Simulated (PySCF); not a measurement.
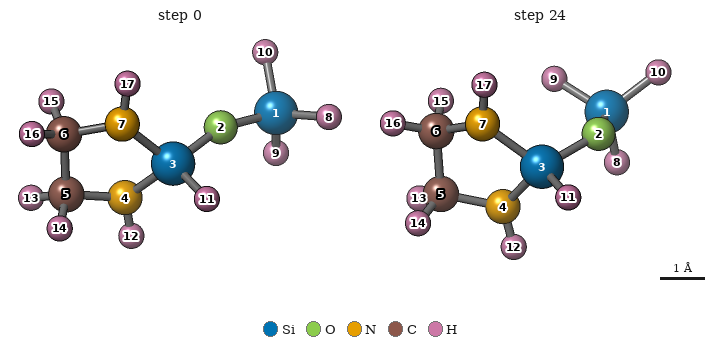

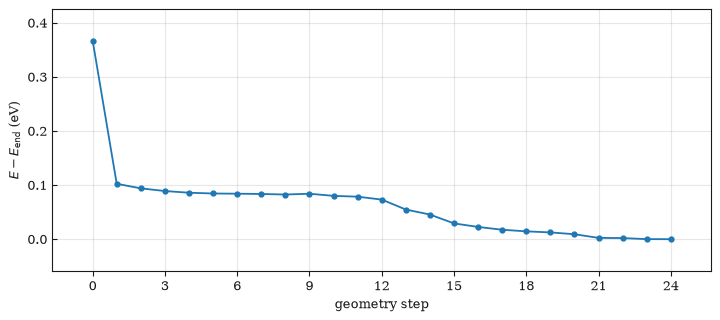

First and last geometry of a relaxation of C$_{2}$H$_{10}$N$_{2}$OSi$_{2}$, with the history of the run. A ball-and-stick model, seen at a tilt.

The start comes from GFN2-xTB. Its atoms were then displaced at random by about 0.01 Å.

Level of theory: PySCF, PBE0-D3(BJ)/def2-SVP geometry optimisation, gas phase. 

### Read the history and describe the run.

It converged. The energy falls by 0.367 eV in 24 geometry steps. The atom that moves furthest after the best rigid fit is H9 (2.62 Å). By element the largest moves are H 2.62 Å, O 0.79 Å, Si 0.68 Å, N 0.58 Å, C 0.47 Å. Some distances before and after: Si1–H9 1.425 → 1.496 Å, Si3–N4 1.687 → 1.733 Å, O2–Si3 1.626 → 1.667 Å, Si1–H8 1.454 → 1.493 Å. Bond angles that change, for instance: Si1–O2–Si3 160.8° → 129.2°, N7–Si3–H11 109.7° → 114.3°, C5–N4–H12 111.5° → 116.1°. Among other motions, torsion angles change about O2–Si3 by about 100°.

| step | E − E(0), eV |
| --- | --- |
| 0 | 0.0000 |
| 1 | -0.2648 |
| 2 | -0.2733 |
| 3 | -0.2782 |
| 4 | -0.2814 |
| 5 | -0.2828 |
| 6 | -0.2832 |
| 7 | -0.2837 |
| 8 | -0.2847 |
| 9 | -0.2832 |
| 10 | -0.2872 |
| 11 | -0.2887 |
| 12 | -0.2941 |
| 13 | -0.3124 |
| 14 | -0.3217 |
| 15 | -0.3381 |
| 16 | -0.3446 |
| 17 | -0.3498 |
| 18 | -0.3528 |
| 19 | -0.3548 |
| 20 | -0.3581 |
| 21 | -0.3649 |
| 22 | -0.3652 |
| 23 | -0.3672 |
| 24 | -0.3673 |

Time and hardware: the PBE0-D3(BJ)/def2-SVP geometry optimisation behind this (17 atoms in its input) took 8 min (wall time) on one thread of Arm Neoverse N1, with a peak memory of 0.65 GiB. The host was shared with other jobs, which can slow a run.
